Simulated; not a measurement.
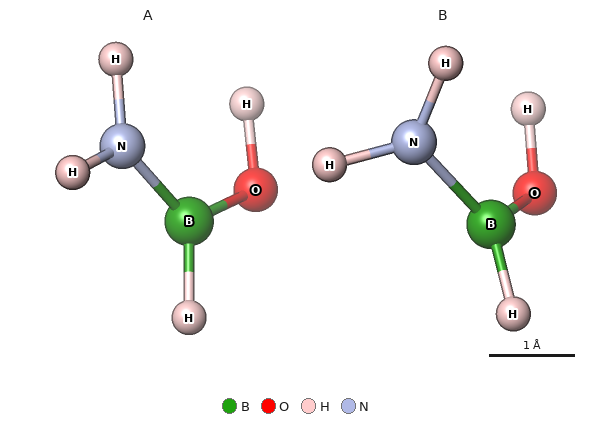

Two geometries of BNH$_{4}$O, drawn at one scale. One is the start of a relaxation, the other its converged end. A ball-and-stick model, seen from a free direction.

Theory: RKS PBE-D4/STO-3G. (no spin polarisation; force threshold 0.02 eV/Å; at most 40 steps)

Q: Which one is relaxed?

A: Structure A is the relaxed one. The run prepares the start of a later molecular dynamics calculation, from a guessed geometry. Over 6 geometry steps the energy falls by 120.0 kJ/mol. The largest force component goes from 3 to 0.02 eV/Å. An H atom moves most after the best rigid fit: 0.71 Å. Largest moves by element: H 0.71 Å, O 0.24 Å, B 0.10 Å, N 0.08 Å. Among the contacts that change: B–N 1.550 → 1.415 Å, B–O 1.410 → 1.387 Å, H–O 1.010 → 1.031 Å, H–N 1.060 → 1.043 Å. Bond angles that change, for instance: H–N–H 120.0° → 111.9°, B–N–H 120.0° → 125.6°, O–B–N 120.0° → 124.3°. Among other motions, groups turn about B–N by about 65°.

Limits of the set-up: STO-3G is a minimal basis, so the numbers are rough.

The PBE-D4/STO-3G relaxation behind this (7 atoms in its input) took 7.4 s of wall time on one thread of Arm Neoverse V1, with a peak memory of 0.11 GiB. The host was shared, so the time is rough. The program was a development build.
